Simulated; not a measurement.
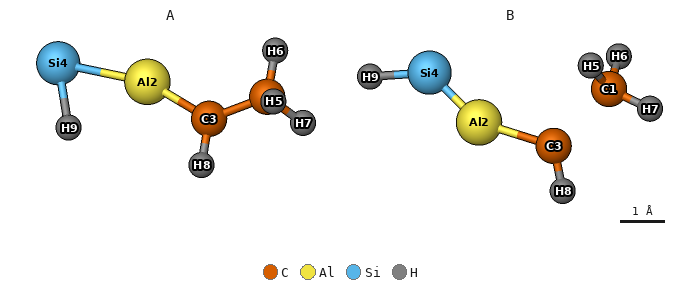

Two geometries of C2H5AlSi, drawn at one scale. One is the start of a relaxation, the other its converged end. A ball-and-stick model, seen at a tilt.

All numbers below come from RKS PBE-D4/def2-SVP. Set-up: force threshold 0.03 eV/Å; at most 250 steps.

Which of the two is the end point?

Structure A is the relaxed one. Over 20 accepted moves (22 points after the start) the energy falls by 173.6 kcal/mol. Largest force component: 22 eV/Å at the start, 0.024 eV/Å at the end. The line search rejected the trial steps at points 11, 19 of the run, counted from 0. The atom that moves furthest after the best rigid fit is H9 (1.51 Å). By element the largest moves are H 1.51 Å, Si 1.08 Å, Al 0.96 Å, C 0.66 Å. Some distances before and after: Al2–Si4 1.649 → 2.343 Å, C1–C3 1.951 → 1.493 Å, Si4–H9 1.486 → 1.606 Å, C3–H8 1.060 → 1.111 Å. New bonds form: C1–C3 (1.95 → 1.49 Å). Bond angles that change, for instance: Al2–Si4–H9 132.0° → 62.8°, C3–Al2–Si4 152.1° → 162.9°, H5–C1–H7 108.1° → 104.6°. Among other motions, groups turn about Al2–Si4 by about 180°, Al2–C3 by about 180°. Cost: 39 s on 2 threads of Intel Xeon Platinum 8175M @ 2.50GHz (shared host).
